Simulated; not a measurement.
# Ba on Al(111): change of the work function, part 3 of 4

Aim: the work function of Al(111) at several coverages of Ba (fcc site), and the dipole that each adsorbate carries.

Plane-wave DFT, PBE, built-in PAW.

So far, work function, upper face (eV): step 2 (the clean slab) 4.02; step 3 (37 atoms, coverage 0.111 ML, cell 3x3) 1.95.

### 4. Adsorbate added, k-mesh 6×6×1, coverage 0.25 ML

System of this step: Ba/Al(111). The cell holds 17 atoms: 16 Al and 1 Ba. Its edges and angles: a = 5.728 Å, b = 5.728 Å, c = 27.998 Å, α = 90.0°, β = 90.0°, γ = 60.0°. Vacuum lies along c.

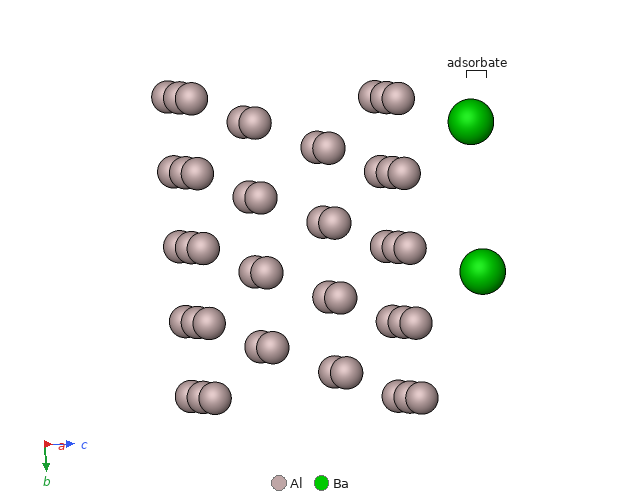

The cell of this step (aluminium light grey, barium green). 1×2×1 cells are drawn. Some periodic images of atoms are drawn too.

Another coverage, to see how the dipoles act on each other as their distance changes.

The input, input.yaml:

```yaml
crystal:
  lattice:
    - [5.7275649276, 0.0, 0.0]
    - [2.8637824638, 4.9602167292, 0.0]
    - [0.0, 0.0, 27.997806067]
  atoms:
    - { symbol: Al, position: [0.0, 0.0, 0.3214537589] }
    - { symbol: Al, position: [0.1666666667, 0.1666666667, 0.4049698952] }
    - { symbol: Al, position: [0.3333333333, 0.3333333333, 0.4866081173] }
    - { symbol: Al, position: [0.0, 0.0, 0.5699558097] }
    - { symbol: Al, position: [0.0, 0.5, 0.3214537589] }
    - { symbol: Al, position: [0.1666666667, 0.6666666667, 0.4049698952] }
    - { symbol: Al, position: [0.3333333333, 0.8333333333, 0.4866081173] }
    - { symbol: Al, position: [0.0, 0.5, 0.5699558097] }
    - { symbol: Al, position: [0.5, 0.0, 0.3214537589] }
    - { symbol: Al, position: [0.6666666667, 0.1666666667, 0.4049698952] }
    - { symbol: Al, position: [0.8333333333, 0.3333333333, 0.4866081173] }
    - { symbol: Al, position: [0.5, 0.0, 0.5699558097] }
    - { symbol: Al, position: [0.5, 0.5, 0.3214537589] }
    - { symbol: Al, position: [0.6666666667, 0.6666666667, 0.4049698952] }
    - { symbol: Al, position: [0.8333333333, 0.8333333333, 0.4866081173] }
    - { symbol: Al, position: [0.5, 0.5, 0.5699558097] }
    - { symbol: Ba, position: [0.1666666667, 0.1666666667, 0.6785462411] }
kpoints:
  mp_grid: { grid: [6, 6, 1] }
hamiltonian:
  xc: pbe
scf:
  occupations: { method: fermi_dirac, width: 0.1 }
  convergence: { dr2_threshold: 1.0e-08 }
efield:
  axis: 3
  dipole_correction: true
  ramp_position: 0.97
  ramp_width: 0.06
relax:
  f_tol: 0.02
  max_steps: 60
  constraints: [{ sites: [0, 1, 4, 5, 8, 9, 12, 13] }]
output:
  dos: { projected: true, e_range: [-8, 4] }
  write_potential: true
  write_density: true
  volumetric_format: npy
  elf: true
```

Run with:

```bash
$ dft run input.yaml --threads 2 --pin off --max-ram 4096MiB --backend cpu --events-out ev --progress --plain --runs-dir out
```

Numbers of over 12 decimals in the logs are rounded to 6 here.

What it wrote:

```text
[...]
Crystal: 17 atoms, lattice volume = 795.417 Å³
Basis set: ecut = 420 eV, 15657 PW (Γ), exchange–correlation on 80×80×384 points (8 copies of the dense FFT grid, shifted against one another)
Bands: 46, of which v1, the nominal top of the filled ones, is band 29 counted from 1 (28 counted from 0)
Symmetry: 6 space group operations
[...]
k-points: 7 of 36 (time reversal used)
[...]
SCF iter   1: F=—  HF=-14547.308468 eV  |F-HF|=—  |Δ(HF+E_count)|=         —  Δρ=2.78e-3  dr2=4.04e0  ethr=1.77e-3  p=0.342 e·Å  D=7.79e-2 V/Å  ΔV_dip=-2.18 eV  dr2_dipole=3.07e0  V_vac-E_F(+/−)=1.88/4.06 eV  ⟨swp⟩=19.7  Hψ=3284  notcnv=0  defer=1
[...]
SCF iter  10: F=-14547.171556 eV  HF=-14547.171556 eV  |F-HF|=3.64e-11  |Δ(HF+E_count)|=   9.19e-9  Δρ=2.81e-7  dr2=2.50e-9  ethr=1.72e-11  p=0.246 e·Å  D=5.59e-2 V/Å  ΔV_dip=-1.56 eV  dr2_dipole=3.15e-11  V_vac-E_F(+/−)=2.45/4.02 eV  ⟨swp⟩=12.3  Hψ=2400  notcnv=0
SCF 1 converged in 10 iterations: F = -14547.171556 eV  dr2 = 2.50e-9
[...]
relax step   1: F+E_penalty+E_count = -14547.17155630 eV  Δ(F+E_penalty+E_count) = +0.000e0 eV  max|allowed force component| = 4.752e-1 eV/Å  Δτ_max = 0.0000 Å  (10 SCF iters, accepted)
[...]
SCF iter   9: F=-14547.258896 eV  HF=-14547.258896 eV  |F-HF|=1.07e-9  |Δ(HF+E_count)|=   3.91e-8  Δρ=2.99e-7  dr2=5.94e-9  ethr=1.72e-11  p=0.254 e·Å  D=5.77e-2 V/Å  ΔV_dip=-1.62 eV  dr2_dipole=4.54e-10  V_vac-E_F(+/−)=2.38/3.99 eV  ⟨swp⟩=9.0  Hψ=2348  notcnv=0
SCF 2 converged in 9 iterations: F = -14547.258896 eV  dr2 = 5.94e-9
relax step   2: F+E_penalty+E_count = -14547.25889579 eV  Δ(F+E_penalty+E_count) = -8.734e-2 eV  max|allowed force component| = 3.434e-1 eV/Å  Δτ_max = 0.1503 Å  (9 SCF iters, accepted)
SCF iter   1: F=—  HF=-14547.332858 eV  |F-HF|=—  |Δ(HF+E_count)|=         —  Δρ=2.15e-3  dr2=2.46e-1  ethr=2.11e-3  p=0.254 e·Å  D=5.77e-2 V/Å  ΔV_dip=-1.62 eV  dr2_dipole=2.94e-2  V_vac-E_F(+/−)=2.41/4.03 eV  ⟨swp⟩=6.6  Hψ=1194  notcnv=0
[...]
SCF iter   9: F=-14547.300480 eV  HF=-14547.300480 eV  |F-HF|=4.75e-10  |Δ(HF+E_count)|=   2.44e-8  Δρ=4.27e-7  dr2=6.77e-9  ethr=1.72e-11  p=0.276 e·Å  D=6.29e-2 V/Å  ΔV_dip=-1.76 eV  dr2_dipole=2.85e-11  V_vac-E_F(+/−)=2.22/3.98 eV  ⟨swp⟩=11.7  Hψ=2258  notcnv=0
SCF 3 converged in 9 iterations: F = -14547.300480 eV  dr2 = 6.77e-9
relax step   3: F+E_penalty+E_count = -14547.30047951 eV  Δ(F+E_penalty+E_count) = -4.158e-2 eV  max|allowed force component| = 2.350e-1 eV/Å  Δτ_max = 0.1944 Å  (9 SCF iters, accepted)
[...]
relax step   4: F+E_penalty+E_count = -14547.31907697 eV  Δ(F+E_penalty+E_count) = -1.860e-2 eV  max|allowed force component| = 6.308e-2 eV/Å  Δτ_max = 0.1121 Å  (9 SCF iters, accepted)
[...]
relax step   5: F+E_penalty+E_count = -14547.32417148 eV  Δ(F+E_penalty+E_count) = -5.095e-3 eV  max|allowed force component| = 2.765e-2 eV/Å  Δτ_max = 0.1167 Å  (9 SCF iters, accepted)
[...]
relax step   6: F+E_penalty+E_count = -14547.32536670 eV  Δ(F+E_penalty+E_count) = -1.195e-3 eV  max|allowed force component| = 6.816e-3 eV/Å  Δτ_max = 0.0621 Å  (8 SCF iters, accepted)
SCF iter   1: F=—  HF=-14547.325587 eV  |F-HF|=—  |Δ(HF+E_count)|=         —  Δρ=9.81e-5  dr2=8.32e-4  ethr=1.88e-5  p=0.283 e·Å  D=6.44e-2 V/Å  ΔV_dip=-1.80 eV  dr2_dipole=1.76e-4  V_vac-E_F(+/−)=2.17/3.97 eV  ⟨swp⟩=2.1  Hψ=705  notcnv=0
[...]
SCF iter   6: F=-14547.325421 eV  HF=-14547.325421 eV  |F-HF|=3.54e-9  |Δ(HF+E_count)|=   5.93e-8  Δρ=4.84e-7  dr2=9.34e-9  ethr=1.72e-11  p=0.284 e·Å  D=6.46e-2 V/Å  ΔV_dip=-1.81 eV  dr2_dipole=9.14e-10  V_vac-E_F(+/−)=2.16/3.97 eV  ⟨swp⟩=9.1  Hψ=2504  notcnv=0
SCF 7 converged in 6 iterations: F = -14547.325421 eV  dr2 = 9.34e-9
relax step   7: F+E_penalty+E_count = -14547.32542117 eV  Δ(F+E_penalty+E_count) = -5.448e-5 eV  max|allowed force component| = 4.218e-3 eV/Å  Δτ_max = 0.0202 Å  (6 SCF iters, accepted)
[...]
WARN: The output density's exchange-correlation potential varies sharply where the density is thin. Do not read a vacuum level from v_tot or v_xc, or from such a field of the output density. On a cell that repeats whose density bears no net charge and no dipole along the vacuum's axis use v_es (v_loc + v_h of the components); under efield.dipole_correction with no amplitude use v_es + v_field, which holds any externa [...]
SCF converged after 6 iterations
Free energy (F): -14547.325421 eV
[...]
Internal energy: -14547.038830 eV  (E = F + TS)
E sigma→0 (E₀):  -14547.182125 eV
Entropy (-TS):   -0.286592 eV (-16.858 meV/atom)
Fermi energy:    1.347606 eV
Dipole field:    D = 0.064594 V/Å  (p = 0.283937 e·Å, saw-weighted, corrected)
Work function:   Φ+ = 2.1633 eV   Φ− = 3.9718 eV
[...]
--- Forces (eV/Å), atoms counted from 1 ---
  atom   1  Al     0.03158457     0.01823536     0.00986284
  atom   2  Al     0.00000000     0.00000000     0.05973198
  atom   3  Al    -0.00255534    -0.00147532    -0.00155343
  atom   4  Al     0.00365313     0.00210913    -0.00008218
  atom   5  Al     0.00000000    -0.03647072     0.00986284
  atom   6  Al     0.00487678    -0.00281561    -0.05369165
  atom   7  Al     0.00000000     0.00295065    -0.00155343
  atom   8  Al     0.00000000    -0.00421827    -0.00008218
  atom   9  Al    -0.03158457     0.01823536     0.00986284
  atom  10  Al    -0.00000000     0.00563121    -0.05369165
  atom  11  Al     0.00255534    -0.00147532    -0.00155343
  atom  12  Al    -0.00365313     0.00210913    -0.00008218
  atom  13  Al    -0.00000000     0.00000000     0.07013641
  atom  14  Al    -0.00487678    -0.00281561    -0.05369165
  atom  15  Al    -0.00000000    -0.00000000     0.00365758
  atom  16  Al     0.00000000    -0.00000000    -0.00098919
  atom  17  Ba    -0.00000000     0.00000000     0.00385572
  max |Σ_I F_I| component: 7.31e-7 eV/Å
--- Band table (eV; the first three rows and the last of 7) ---
  k-point 0: bands = [... 25 lower, -0.6796, -0.6796, 0.1483, 0.9078, 0.9078, 1.0778, 1.1621, 1.1621, ... 13 higher]
  k-point 1: bands = [... 25 lower, -0.0463, 0.1042, 0.3957, 0.4008, 0.5677, 1.0880, 1.4883, 1.6232, ... 13 higher]
  k-point 2: bands = [... 25 lower, 0.3012, 0.8050, 0.9532, 1.4678, 1.4770, 1.8441, 1.8805, 1.9290, ... 13 higher]
  k-point 6: bands = [... 25 lower, 0.6707, 0.6957, 1.2052, 1.8355, 2.0615, 2.2894, 2.3173, 2.3861, ... 13 higher]
--- Relaxed structure (7 steps of the walk, 7 accepted, 0 SCFs on fresh bases) ---
  F+E_penalty+E_count = -14547.32542117 eV   max|allowed force component| = 4.218e-3 eV/Å
  atoms:
    - { symbol: Al, position: [-1.7959490104491818e-17, -1.7959490104491815e-17, 0.321454] }
    - { symbol: Al, position: [0.166667, 0.166667, 0.404970] }
    - { symbol: Al, position: [0.337299, 0.337299, 0.486711] }
    - { symbol: Al, position: [-0.00223265, -0.00223265, 0.566587] }
    - { symbol: Al, position: [5.551115123125783e-17, 0.500000, 0.321454] }
    - { symbol: Al, position: [0.166667, 0.666667, 0.404970] }
    - { symbol: Al, position: [0.337299, 0.825401, 0.486711] }
    - { symbol: Al, position: [-0.00223265, 0.504465, 0.566587] }
    - { symbol: Al, position: [0.500000, -1.7959490104491815e-17, 0.321454] }
    - { symbol: Al, position: [0.666667, 0.166667, 0.404970] }
    - { symbol: Al, position: [0.825401, 0.337299, 0.486711] }
    - { symbol: Al, position: [0.504465, -0.00223265, 0.566587] }
    - { symbol: Al, position: [0.5, 0.500000, 0.321454] }
    - { symbol: Al, position: [0.666667, 0.666667, 0.404970] }
    - { symbol: Al, position: [0.833333, 0.833333, 0.485762] }
    - { symbol: Al, position: [0.5, 0.500000, 0.590952] }
    - { symbol: Ba, position: [0.166667, 0.166667, 0.667644] }
```

It took 2.5 min on 2 threads of Arm Neoverse N1, shared host; peak memory 0.96 GiB; 5 min of CPU time.

Relaxation path:

```csv
step,energy less that of the first step (eV),largest force component (eV/Å)
1,0.0000,0.4752
2,-0.0873,0.3434
3,-0.1289,0.2350
4,-0.1475,0.0631
5,-0.1526,0.0277
6,-0.1538,0.0068
7,-0.1539,0.0042
```

Forces are held to the 6 operations that the run works with; a distortion that breaks them can't arise in this run.

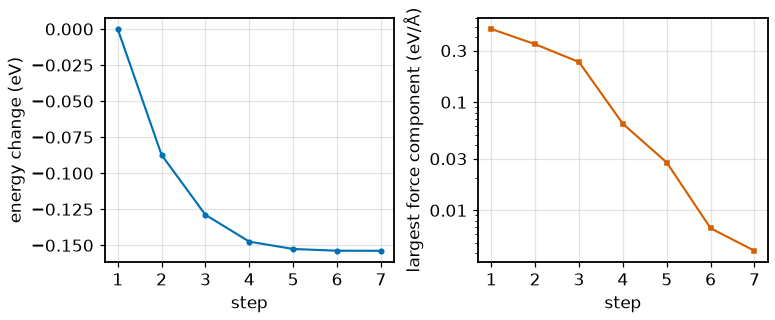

Energy and largest force along the relaxation.

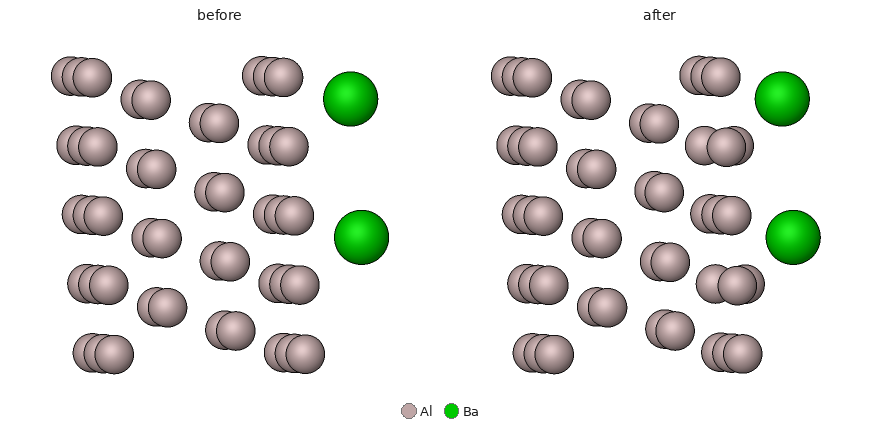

The structure before and after the relaxation, drawn at the same scale.

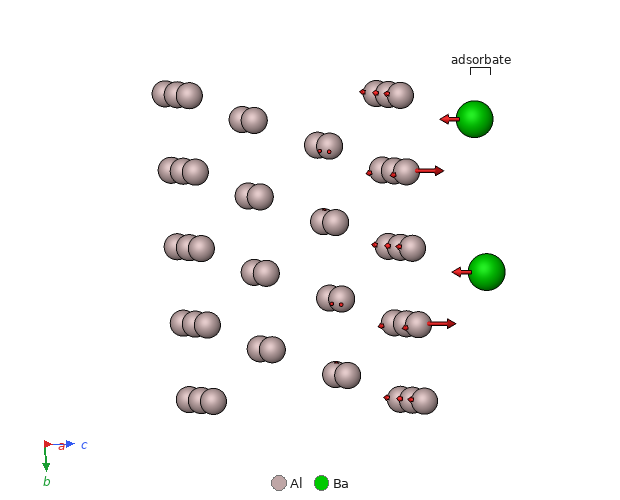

Displacements in the relaxation, exaggerated; the longest in the cell stands for 0.59 Å. 1×2×1 cells are drawn. Some periodic images of atoms are drawn too.

The atoms that moved most (Å):

```
atom      dx      dy      dz  length
Al16   0.000   0.000   0.588   0.588
Ba17   0.000   0.000  -0.305   0.305
Al12   0.019  -0.011  -0.094   0.097
 Al8   0.000   0.022  -0.094   0.097
 Al4  -0.019  -0.011  -0.094   0.097
 Al7   0.000  -0.039   0.003   0.039
Al11  -0.034   0.020   0.003   0.039
 Al3   0.034   0.020   0.003   0.039
```

Final coordinates:

```cif
data_structure
_symmetry_space_group_name_H-M 'P 1'
_symmetry_Int_Tables_number 1
_cell_length_a 5.7276
_cell_length_b 5.7276
_cell_length_c 27.9978
_cell_angle_alpha 90.000
_cell_angle_beta 90.000
_cell_angle_gamma 60.000
_cell_volume 795.42
loop_
_atom_site_label
_atom_site_type_symbol
_atom_site_fract_x
_atom_site_fract_y
_atom_site_fract_z
_atom_site_occupancy
Al1 Al 0.00000 0.00000 0.32145 1
Al2 Al 0.16667 0.16667 0.40497 1
Al3 Al 0.33730 0.33730 0.48671 1
Al4 Al 0.99777 0.99777 0.56659 1
Al5 Al 0.00000 0.50000 0.32145 1
Al6 Al 0.16667 0.66667 0.40497 1
Al7 Al 0.33730 0.82540 0.48671 1
Al8 Al 0.99777 0.50447 0.56659 1
Al9 Al 0.50000 0.00000 0.32145 1
Al10 Al 0.66667 0.16667 0.40497 1
Al11 Al 0.82540 0.33730 0.48671 1
Al12 Al 0.50447 0.99777 0.56659 1
Al13 Al 0.50000 0.50000 0.32145 1
Al14 Al 0.66667 0.66667 0.40497 1
Al15 Al 0.83333 0.83333 0.48576 1
Al16 Al 0.50000 0.50000 0.59095 1
Ba17 Ba 0.16667 0.16667 0.66764 1
```

Numbers from this step:

```yaml
energy_at_zero_smearing: -14547.1821 eV
work_function_upper_face: 2.163 eV
work_function_lower_face: 3.972 eV
dipole_along_the_normal: 0.2839 e·Å
step_between_the_vacuum_levels: -1.809 eV
```

Running mean over 2.338 Å of the planar mean; the ramp of the sawtooth is left out. Table of electron's electrostatic potential energy less the Fermi level by z:

```
z (Å)  electron's electrostatic potential energy less the Fermi level (eV)
    4                                                                 3.97
    6                                                                 3.88
    8                                                                -1.37
   10                                                                -4.57
   12                                                                -4.78
   14                                                                -4.60
   16                                                                -4.16
   18                                                                -1.95
   20                                                               -0.306
   22                                                                 2.02
   24                                                                 2.16
```

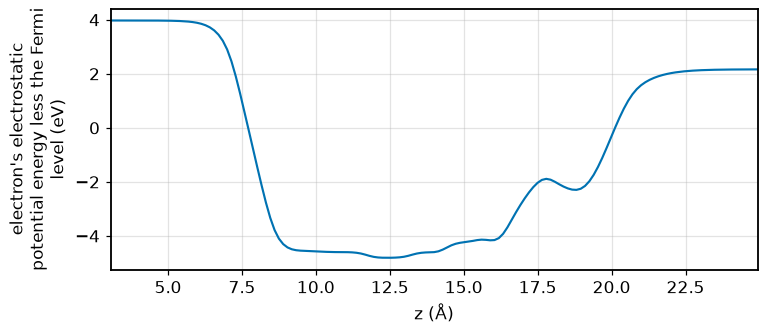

Electron's electrostatic potential energy less the Fermi level, plotted against z.

(Part 3 of 4 ends here.)

[Logs are printed without paths, hosts, clocks, repeated set-up lines and the standing remarks that a program may print on its own settings, such as how far it seeks lower states.]

[Hosts, paths, dates, database ids (printed as entryN), source tags and the programs' standing remarks are cut or masked in the printed files.]

[Maps of the electrostatic potential energy from the program leave out the sawtooth potential of an applied field or a dipole correction, so their vacuum need not be flat; planar profiles and work functions include it.]
